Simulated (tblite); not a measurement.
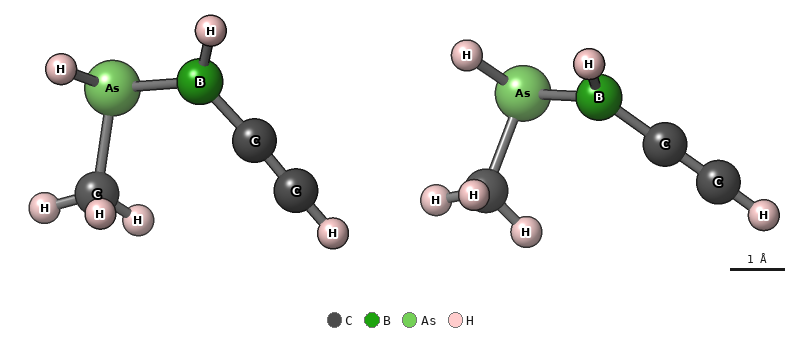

Two geometries of C3H6AsB, drawn at one scale. One is the start of a relaxation, the other its converged end. The picture is a ball-and-stick view, seen at a tilt.

Computed with tblite 0.8.0, GFN2-xTB geometry optimisation, gas phase. 

### Which one is relaxed?

The left one is the relaxed one. The largest move after the best rigid fit is that of an H atom, 0.84 Å. By element the largest moves are H 0.84 Å, C 0.46 Å, As 0.33 Å, B 0.30 Å. Near-neighbour distances that change, for instance: As–H 1.563 → 1.510 Å, As–B 2.057 → 2.005 Å, B–C 1.517 → 1.494 Å, C–H 1.107 → 1.090 Å. Bond angles that change, for instance: B–As–C 92.6° → 98.6°, C–As–H 92.8° → 96.0°, C–C–B 179.2° → 176.6°. Groups turn about As–B by about 40°. After 85 geometry steps the energy has fallen by 3.02 kcal/mol. The run took 0.28 s on 1 thread of Arm Neoverse V2 (shared host).
